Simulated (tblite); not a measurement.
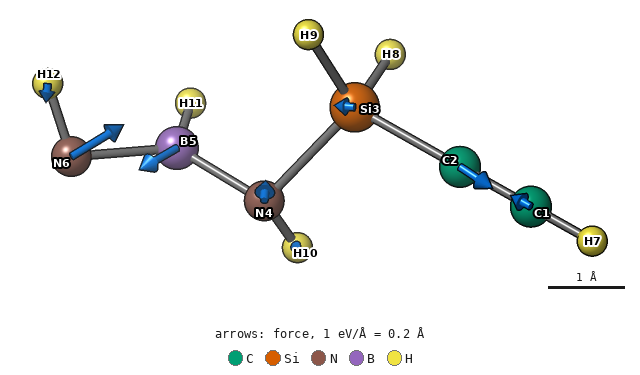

Starting geometry of C₂H₆BN₂Si (multiplicity 2) with the computed forces as blue arrows. The picture is a ball-and-stick view, seen at a tilt.

These are results of GFN2-xTB geometry optimisation, gas phase in tblite 0.8.0, not measurements. 

> What follows when this structure is relaxed?

It isn't relaxed: the largest force vector, on N6, is 4.36 eV/Å. The final displacements follow the starting forces only in part (cosine between the two patterns 0.31). After 139 geometry steps the energy has fallen by 139.2 kJ/mol. The atom that moves furthest after the best rigid fit is H11 (1.88 Å). By element the largest moves are H 1.88 Å, N 1.25 Å, C 0.36 Å, Si 0.36 Å, B 0.22 Å. Among the contacts that change: B5–N6 1.517 → 1.334 Å, N4–B5 1.521 → 1.425 Å, Si3–N4 1.796 → 1.734 Å, C2–Si3 1.801 → 1.856 Å. Bond angles that change, for instance: B5–N6–H12 106.7° → 138.5°, Si3–N4–B5 108.1° → 126.1°, Si3–N4–H10 107.9° → 117.0°. Among other motions, groups turn about B5–N6 by about 55°.

Time and hardware: the GFN2-xTB geometry optimisation behind this (12 atoms in its input) took 1.2 s of wall time on one thread of Arm Neoverse N1, with a peak memory of 0.18 GiB. The host was shared, so the time is rough.
